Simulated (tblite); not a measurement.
# C10H16: geometry relaxation (part 1 of 4)

System: C10H16, SMILES CC(C)(C)[C@H]1C=CC=CC1.
Method: GFN2-xTB geometry optimisation, gas phase (tblite 0.8.0).

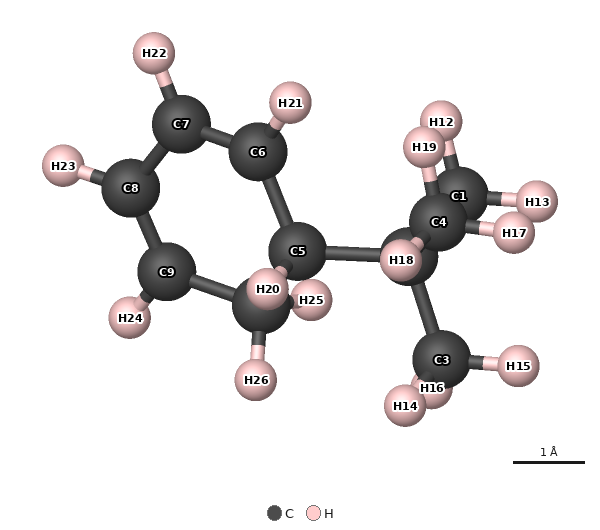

Figure 1. The starting structure (ball-and-stick view, seen at a tilt; atoms are numbered from 1 in the order of the input). Bond lengths as drawn: C–C 1.33 to 1.58 Å and C–H 1.08 to 1.11 Å.

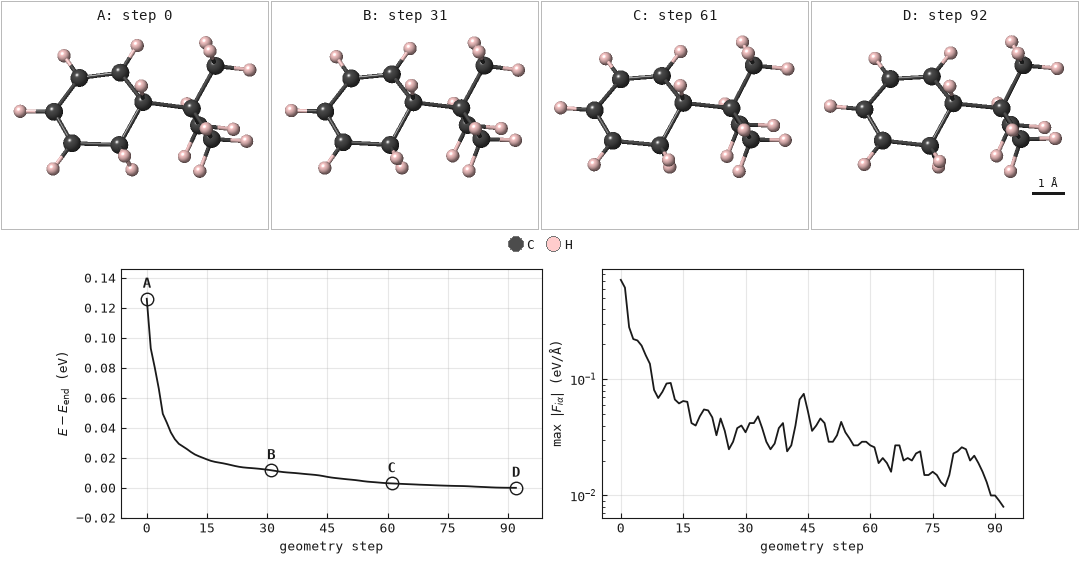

Figure 2. Frames of the relaxation (ball-and-stick view, seen at a tilt) above the curves, on which the letters mark them (steps are counted from 0).

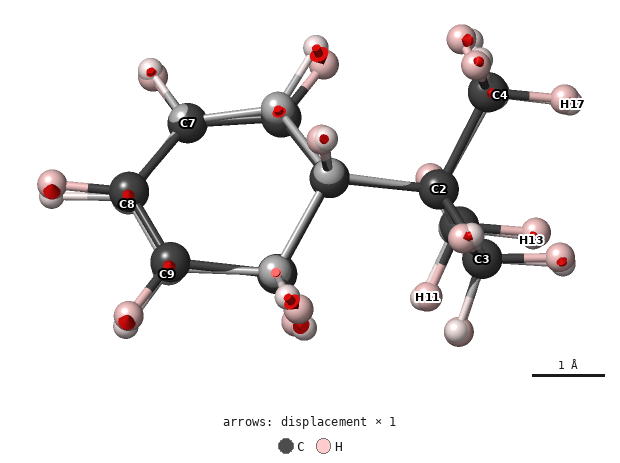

Figure 3. Start (faint) and end (solid) with the displacements as red arrows, at true length (ball-and-stick view, seen at a tilt). The two geometries are laid on each other by the best rigid fit. After 92 geometry steps the energy has fallen by 0.126 eV. Largest force component: 0.72 eV/Å at the start, 0.008 eV/Å at the end. The largest move after the best rigid fit is that of H21, 0.37 Å. By element the largest moves are H 0.37 Å, C 0.19 Å. Distances before and after: C2–C5 1.584 → 1.551 Å, C5–C10 1.560 → 1.535 Å, C1–H13 1.109 → 1.088 Å, C5–C6 1.523 → 1.506 Å. Among the angles that change: C5–C10–C9 115.1° → 112.2°, C6–C5–C10 112.0° → 109.9°. (Atoms are counted from 1 in the order of the input.)

The input that produced these results follows, with the program's output.

### Input file
```
{"job": {"kind": "relax", "xc": "GFN2-xTB", "basis": "xTB"}, "charge": 0, "multiplicity": 1}
C     -1.553700     0.030400    -1.134500
C     -1.174200     0.153500     0.343000
C     -1.553700     1.551500     0.860400
C     -2.013000    -0.862700     1.146100
C      0.367900    -0.110400     0.589300
C      0.848500    -1.467500     0.093800
C      2.086700    -1.662800    -0.396900
C      3.053000    -0.592600    -0.469500
C      2.687700     0.671800    -0.269100
C      1.260800     1.054900     0.060200
H     -1.034900     0.759100    -1.756900
H     -1.355200    -0.968000    -1.530000
H     -2.640300     0.216200    -1.258500
H     -1.260500     1.694700     1.899400
H     -2.650300     1.716000     0.800800
H     -1.101800     2.350000     0.274800
H     -3.080400    -0.633400     1.090800
H     -1.740400    -0.865100     2.215700
H     -1.889600    -1.889100     0.789600
H      0.521500    -0.132000     1.679400
H      0.189000    -2.316200     0.189600
H      2.402800    -2.652500    -0.708700
H      4.078700    -0.843700    -0.710900
H      3.408400     1.464400    -0.363700
H      0.841500     1.512400    -0.843700
H      1.280300     1.843600     0.824000
```

The first line tells a small driver script what to run in tblite; the rest is the geometry in Å.

Launch command:
```bash
OMP_NUM_THREADS=1 python <driver script> task.json out
```

### The program's output
```
step      E/eV     max force
  0    -803.72159    0.841
  1    -803.75473    0.647
  2    -803.76751    0.314
  3    -803.78155    0.278
  4    -803.79832    0.219
  5    -803.80422    0.204
  6    -803.81072    0.184
  7    -803.81523    0.185
  8    -803.81833    0.100
  9    -803.82006    0.095
 10    -803.82181    0.096
 11    -803.82376    0.096
 12    -803.82543    0.094
 13    -803.82663    0.067
 14    -803.82767    0.063
 15    -803.82874    0.077
 16    -803.82969    0.072
 17    -803.83036    0.049
 18    -803.83084    0.042
 19    -803.83131    0.050
 20    -803.83187    0.059
 21    -803.83249    0.059
 22    -803.83311    0.054
 23    -803.83364    0.039
 24    -803.83403    0.047
 25    -803.83429    0.037
 26    -803.83449    0.030
 27    -803.83471    0.034
 28    -803.83496    0.046
 29    -803.83526    0.045
 30    -803.83559    0.037
 31    -803.83595    0.048
 32    -803.83637    0.051
 33    -803.83681    0.054
 34    -803.83716    0.038
 35    -803.83741    0.029
 36    -803.83761    0.027
 37    -803.83781    0.035
 38    -803.83806    0.038
 39    -803.83833    0.043
 40    -803.83858    0.029
 41    -803.83881    0.035
 42    -803.83906    0.040
 43    -803.83939    0.067
 44    -803.83985    0.076
 45    -803.84036    0.056
 46    -803.84080    0.046
 47    -803.84113    0.046
 48    -803.84142    0.050
 49    -803.84171    0.045
 50    -803.84199    0.037
 51    -803.84224    0.034
 52    -803.84251    0.043
 53    -803.84285    0.050
 54    -803.84323    0.043
 55    -803.84354    0.034
 56    -803.84376    0.031
 57    -803.84396    0.032
 58    -803.84419    0.034
 59    -803.84442    0.032
 60    -803.84459    0.029
 61    -803.84472    0.028
 62    -803.84484    0.022
 63    -803.84497    0.025
 64    -803.84509    0.024
 65    -803.84521    0.019
 66    -803.84532    0.028
 67    -803.84544    0.028
 68    -803.84557    0.020
 69    -803.84567    0.022
 70    -803.84576    0.022
 71    -803.84588    0.025
 72    -803.84599    0.028
 73    -803.84609    0.020
 74    -803.84618    0.017
 75    -803.84626    0.019
 76    -803.84634    0.018
 77    -803.84640    0.017
 78    -803.84645    0.014
 79    -803.84651    0.019
 80    -803.84661    0.029
 81    -803.84675    0.029
 82    -803.84690    0.027
 83    -803.84702    0.025
 84    -803.84713    0.021
 85    -803.84725    0.027
 86    -803.84738    0.020
 87    -803.84748    0.017
 88    -803.84754    0.016
 89    -803.84759    0.013
 90    -803.84762    0.011
 91    -803.84765    0.010
 92    -803.84767    0.010
```

### Trajectory as extended XYZ (Å, eV, eV/Å), 32 of the 93 frames kept, from step=0 to step=92
```
26
Properties=species:S:1:pos:R:3:forces:R:3 step=0 energy=-803.72159
C    -1.5537    0.0304   -1.1345   -0.5450   0.0640  -0.1780
C    -1.1742    0.1535    0.3430    0.2550  -0.2340   0.3570
C    -1.5537    1.5515    0.8604   -0.4970   0.2530  -0.1240
C    -2.0130   -0.8627    1.1461    0.1200  -0.2460   0.4150
C     0.3679   -0.1104    0.5893    0.0230  -0.0010  -0.3000
C     0.8485   -1.4675    0.0938    0.5230   0.4080  -0.4090
C     2.0867   -1.6628   -0.3969   -0.7180  -0.0580   0.4350
C     3.0530   -0.5926   -0.4695    0.0390   0.1160  -0.1370
C     2.6877    0.6718   -0.2691   -0.4720  -0.2950   0.2420
C     1.2608    1.0549    0.0602    0.1360  -0.1220   0.0600
H    -1.0349    0.7591   -1.7569    0.0470  -0.0810   0.1010
H    -1.3552   -0.9680   -1.5300    0.1070   0.1450   0.1490
H    -2.6403    0.2162   -1.2585    0.5680  -0.0740   0.1270
H    -1.2605    1.6947    1.8994    0.0190  -0.1350  -0.0370
H    -2.6503    1.7160    0.8008    0.5980  -0.2670   0.0250
H    -1.1018    2.3500    0.2748    0.0820  -0.1130  -0.0360
H    -3.0804   -0.6334    1.0908    0.2050   0.0850  -0.1040
H    -1.7404   -0.8651    2.2157   -0.0170   0.1260  -0.4500
H    -1.8896   -1.8891    0.7896    0.0560   0.2340  -0.0590
H     0.5215   -0.1320    1.6794   -0.1800  -0.0410  -0.0110
H     0.1890   -2.3162    0.1896   -0.1260   0.1360   0.0090
H     2.4028   -2.6525   -0.7087   -0.0500   0.1170   0.0590
H     4.0787   -0.8437   -0.7109   -0.0960  -0.0020  -0.0200
H     3.4084    1.4644   -0.3637   -0.0180   0.2290   0.0340
H     0.8415    1.5124   -0.8437   -0.0740  -0.1380   0.0110
H     1.2803    1.8436    0.8240    0.0140  -0.1070  -0.1580
26
Properties=species:S:1:pos:R:3:forces:R:3 step=3 energy=-803.78155
C    -1.5615    0.0312   -1.1326    0.2070  -0.0030   0.1740
C    -1.1687    0.1464    0.3530    0.0100   0.0900  -0.0950
C    -1.5580    1.5545    0.8578    0.2220  -0.1650  -0.0310
C    -2.0075   -0.8691    1.1550    0.0890   0.1060  -0.1520
C     0.3687   -0.1076    0.5800   -0.1150   0.0320   0.0580
C     0.8449   -1.4511    0.0803    0.1130   0.0430  -0.1610
C     2.0792   -1.6639   -0.3843   -0.1890   0.0880   0.0770
C     3.0475   -0.5933   -0.4755   -0.0010   0.0760   0.0160
C     2.6766    0.6657   -0.2579    0.0370  -0.0640   0.0230
C     1.2603    1.0494    0.0613   -0.0600  -0.0020  -0.0150
H    -1.0327    0.7542   -1.7500    0.0570   0.0000   0.0690
H    -1.3491   -0.9608   -1.5218    0.0810  -0.0430   0.0550
H    -2.6241    0.2149   -1.2522   -0.0990   0.0280   0.0540
H    -1.2607    1.6874    1.8952    0.0340  -0.0440   0.0380
H    -2.6322    1.7016    0.8006   -0.0780  -0.1130  -0.0350
H    -1.0968    2.3439    0.2713    0.0700  -0.0540  -0.0570
H    -3.0673   -0.6282    1.0848    0.0530   0.0670  -0.0590
H    -1.7375   -0.8583    2.2038    0.1010   0.0410   0.1500
H    -1.8850   -1.8807    0.7850    0.0800  -0.0630  -0.0700
H     0.5104   -0.1356    1.6745   -0.0930  -0.0530  -0.0500
H     0.1852   -2.2997    0.1889   -0.1400   0.1350  -0.0180
H     2.3977   -2.6459   -0.7037   -0.0580  -0.0330   0.0630
H     4.0731   -0.8438   -0.7129   -0.0830   0.0010  -0.0360
H     3.3975    1.4698   -0.3598   -0.1770   0.0070   0.0630
H     0.8378    1.5028   -0.8425   -0.0470  -0.1000  -0.0450
H     1.2812    1.8388    0.8162   -0.0150   0.0220  -0.0150
26
Properties=species:S:1:pos:R:3:forces:R:3 step=6 energy=-803.81072
C    -1.5496    0.0307   -1.1190   -0.0370  -0.0120  -0.1470
C    -1.1595    0.1484    0.3520    0.0040  -0.0270   0.0120
C    -1.5415    1.5436    0.8547   -0.0790   0.0840   0.0440
C    -1.9910   -0.8650    1.1502   -0.0090  -0.0320   0.0510
C     0.3602   -0.1018    0.5768    0.0940  -0.0210   0.0240
C     0.8330   -1.4324    0.0593   -0.0800  -0.0710   0.1120
C     2.0697   -1.6574   -0.3757    0.0040  -0.0420  -0.1420
C     3.0399   -0.5914   -0.4764    0.0430  -0.0860   0.0570
C     2.6676    0.6602   -0.2459   -0.0800   0.1610  -0.0390
C     1.2514    1.0453    0.0617   -0.0180   0.0580   0.0100
H    -1.0213    0.7518   -1.7351    0.0680   0.0560  -0.0120
H    -1.3322   -0.9606   -1.5060    0.0410  -0.0580   0.0200
H    -2.6169    0.2161   -1.2380    0.0410  -0.0180   0.0230
H    -1.2547    1.6748    1.8955    0.0690   0.0000   0.0080
H    -2.6214    1.6734    0.7951    0.0190  -0.0020  -0.0290
H    -1.0827    2.3301    0.2615    0.0250  -0.0250   0.0170
H    -3.0484   -0.6148    1.0714    0.0320  -0.0050  -0.0050
H    -1.7223   -0.8476    2.2062    0.0270  -0.0230  -0.0630
H    -1.8695   -1.8783    0.7733    0.0470   0.0450   0.0400
H     0.4892   -0.1466    1.6676    0.0260  -0.0330   0.0920
H     0.1624   -2.2664    0.1836   -0.1390  -0.0270  -0.0780
H     2.3833   -2.6429   -0.6889   -0.0480  -0.0420   0.0460
H     4.0602   -0.8447   -0.7206    0.0090  -0.0030  -0.0320
H     3.3661    1.4775   -0.3475    0.0190   0.0600   0.0330
H     0.8284    1.4810   -0.8493   -0.0070  -0.0260  -0.0590
H     1.2786    1.8397    0.8081   -0.0700   0.0890   0.0160
26
Properties=species:S:1:pos:R:3:forces:R:3 step=9 energy=-803.82006
C    -1.5451    0.0295   -1.1251    0.0610   0.0020   0.0610
C    -1.1560    0.1488    0.3507    0.0010  -0.0140   0.0330
C    -1.5405    1.5444    0.8569    0.0250  -0.0280  -0.0150
C    -1.9859   -0.8643    1.1503   -0.0010  -0.0030  -0.0100
C     0.3633   -0.1020    0.5810   -0.0060   0.0000   0.0310
C     0.8278   -1.4356    0.0625   -0.0130  -0.0040   0.0120
C     2.0623   -1.6574   -0.3852   -0.0290  -0.0140   0.0520
C     3.0379   -0.5903   -0.4694   -0.0650   0.0010  -0.0430
C     2.6619    0.6653   -0.2483    0.0260   0.0050   0.0260
C     1.2466    1.0503    0.0627    0.0050  -0.0150  -0.0020
H    -1.0111    0.7565   -1.7326   -0.0080  -0.0340  -0.0220
H    -1.3230   -0.9671   -1.5006    0.0100   0.0400  -0.0210
H    -2.6132    0.2148   -1.2329    0.0560  -0.0250  -0.0480
H    -1.2457    1.6719    1.8972    0.0020   0.0110  -0.0350
H    -2.6199    1.6668    0.7907    0.0120   0.0500   0.0160
H    -1.0762    2.3244    0.2606   -0.0080   0.0220   0.0270
H    -3.0417   -0.6117    1.0675    0.0080  -0.0330   0.0220
H    -1.7142   -0.8473    2.2042    0.0120  -0.0090  -0.0220
H    -1.8599   -1.8757    0.7738    0.0160   0.0000   0.0270
H     0.4868   -0.1529    1.6747    0.0460   0.0100   0.0100
H     0.1403   -2.2605    0.1733   -0.0200   0.0030  -0.0690
H     2.3743   -2.6486   -0.6809   -0.0200  -0.0090  -0.0250
H     4.0572   -0.8451   -0.7260   -0.0540   0.0250   0.0210
H     3.3593    1.4861   -0.3404    0.0210   0.0060   0.0110
H     0.8244    1.4722   -0.8574   -0.0110  -0.0130   0.0250
H     1.2694    1.8500    0.8071   -0.0680   0.0240  -0.0620
26
Properties=species:S:1:pos:R:3:forces:R:3 step=12 energy=-803.82543
C    -1.5338    0.0288   -1.1219    0.0140  -0.0060  -0.0070
C    -1.1525    0.1471    0.3548    0.0350   0.0480  -0.0340
C    -1.5374    1.5426    0.8564    0.0170   0.0180  -0.0030
C    -1.9822   -0.8651    1.1502    0.0280   0.0070  -0.0030
C     0.3656   -0.1025    0.5884   -0.0390   0.0020   0.0040
C     0.8203   -1.4379    0.0667    0.0310   0.0240  -0.0590
C     2.0536   -1.6603   -0.3840   -0.0240   0.0350   0.0390
C     3.0265   -0.5889   -0.4709    0.0140   0.0040   0.0100
C     2.6602    0.6694   -0.2451   -0.0330  -0.0160   0.0440
C     1.2435    1.0514    0.0634   -0.0180  -0.0180   0.0030
H    -1.0044    0.7544   -1.7343    0.0270  -0.0120   0.0050
H    -1.3139   -0.9656   -1.5002    0.0480  -0.0190  -0.0190
H    -2.6005    0.2096   -1.2370   -0.0060  -0.0010  -0.0220
H    -1.2390    1.6717    1.8935   -0.0070   0.0110   0.0440
H    -2.6157    1.6704    0.7905   -0.0050   0.0270   0.0210
H    -1.0727    2.3242    0.2640    0.0060   0.0250  -0.0220
H    -3.0365   -0.6152    1.0686   -0.0540  -0.0220   0.0150
H    -1.7067   -0.8485    2.1999    0.0100   0.0050   0.0930
H    -1.8505   -1.8747    0.7781   -0.0010  -0.0760  -0.0240
H     0.4935   -0.1551    1.6818    0.0390   0.0300  -0.0050
H     0.1217   -2.2559    0.1545    0.0120  -0.0020  -0.0130
H     2.3644   -2.6528   -0.6797   -0.0120   0.0340  -0.0400
H     4.0461   -0.8416   -0.7264   -0.0360  -0.0040   0.0070
H     3.3584    1.4923   -0.3337   -0.0080  -0.0710   0.0000
H     0.8196    1.4634   -0.8596   -0.0180  -0.0250  -0.0160
H     1.2516    1.8613    0.7960   -0.0190   0.0030  -0.0180
26
Properties=species:S:1:pos:R:3:forces:R:3 step=15 energy=-803.82874
C    -1.5254    0.0271   -1.1216   -0.0160  -0.0110  -0.0380
C    -1.1493    0.1495    0.3558   -0.0620  -0.0320   0.0320
C    -1.5339    1.5451    0.8567   -0.0170   0.0330   0.0240
C    -1.9781   -0.8668    1.1518   -0.0230  -0.0260   0.0410
C     0.3643   -0.1020    0.5927    0.0160   0.0120  -0.0190
C     0.8148   -1.4357    0.0634   -0.0480   0.0100   0.0050
C     2.0485   -1.6592   -0.3801    0.0220  -0.0040  -0.0590
C     3.0193   -0.5879   -0.4694    0.0110  -0.0130   0.0650
C     2.6552    0.6694   -0.2373   -0.0150  -0.0140   0.0010
C     1.2386    1.0505    0.0638   -0.0240   0.0280  -0.0130
H    -0.9965    0.7515   -1.7350    0.0370   0.0140   0.0060
H    -1.3016   -0.9662   -1.5021    0.0400  -0.0140   0.0120
H    -2.5921    0.2059   -1.2428    0.0000  -0.0050  -0.0080
H    -1.2361    1.6732    1.8954   -0.0030   0.0120   0.0040
H    -2.6126    1.6763    0.7935    0.0090   0.0060   0.0100
H    -1.0700    2.3276    0.2636    0.0020   0.0040  -0.0050
H    -3.0368   -0.6213    1.0717    0.0470  -0.0300   0.0170
H    -1.7017   -0.8487    2.2053   -0.0200  -0.0030  -0.0370
H    -1.8452   -1.8802    0.7792   -0.0070   0.0540   0.0230
H     0.5024   -0.1524    1.6852   -0.0020   0.0090  -0.0130
H     0.1130   -2.2525    0.1409    0.0190   0.0060   0.0040
H     2.3564   -2.6498   -0.6847   -0.0040   0.0280  -0.0330
H     4.0362   -0.8403   -0.7259    0.0430  -0.0190  -0.0070
H     3.3570    1.4871   -0.3294   -0.0010  -0.0190   0.0070
H     0.8145    1.4540   -0.8628   -0.0030  -0.0300  -0.0370
H     1.2378    1.8684    0.7865    0.0000   0.0020   0.0160
26
Properties=species:S:1:pos:R:3:forces:R:3 step=18 energy=-803.83084
C    -1.5209    0.0250   -1.1241    0.0110   0.0060   0.0400
C    -1.1524    0.1497    0.3583    0.0040   0.0090   0.0020
C    -1.5332    1.5492    0.8589   -0.0100  -0.0280  -0.0060
C    -1.9772   -0.8690    1.1559   -0.0030   0.0240  -0.0110
C     0.3628   -0.1005    0.5939   -0.0170   0.0040  -0.0080
C     0.8102   -1.4334    0.0603    0.0150   0.0010  -0.0040
C     2.0445   -1.6574   -0.3831   -0.0190   0.0000  -0.0160
C     3.0176   -0.5889   -0.4613    0.0120  -0.0090  -0.0050
C     2.6507    0.6680   -0.2320    0.0240   0.0010  -0.0080
C     1.2333    1.0523    0.0622    0.0130  -0.0090  -0.0180
H    -0.9872    0.7507   -1.7342   -0.0030  -0.0100   0.0310
H    -1.2887   -0.9683   -1.5021    0.0080   0.0200   0.0270
H    -2.5874    0.2026   -1.2488    0.0120  -0.0160  -0.0250
H    -1.2347    1.6763    1.8979    0.0010   0.0110  -0.0180
H    -2.6111    1.6821    0.7972   -0.0150   0.0080   0.0060
H    -1.0684    2.3303    0.2630   -0.0090  -0.0240   0.0180
H    -3.0349   -0.6289    1.0765   -0.0240   0.0010   0.0130
H    -1.7005   -0.8495    2.2079   -0.0020  -0.0030   0.0020
H    -1.8425   -1.8801    0.7821    0.0110   0.0090   0.0130
H     0.5085   -0.1490    1.6855   -0.0270  -0.0050  -0.0160
H     0.1095   -2.2507    0.1327   -0.0050   0.0040   0.0050
H     2.3512   -2.6453   -0.6935   -0.0010  -0.0120  -0.0390
H     4.0339   -0.8415   -0.7252    0.0110  -0.0010   0.0310
H     3.3565    1.4810   -0.3257    0.0020   0.0280   0.0190
H     0.8110    1.4447   -0.8700    0.0110  -0.0050  -0.0210
H     1.2287    1.8734    0.7821    0.0010  -0.0060  -0.0150
```

Cost: the GFN2-xTB geometry optimisation behind this (26 atoms in its input) took 1.4 s of wall time on one thread of Arm Neoverse N1, with a peak memory of 0.18 GiB. The host was shared with other jobs.
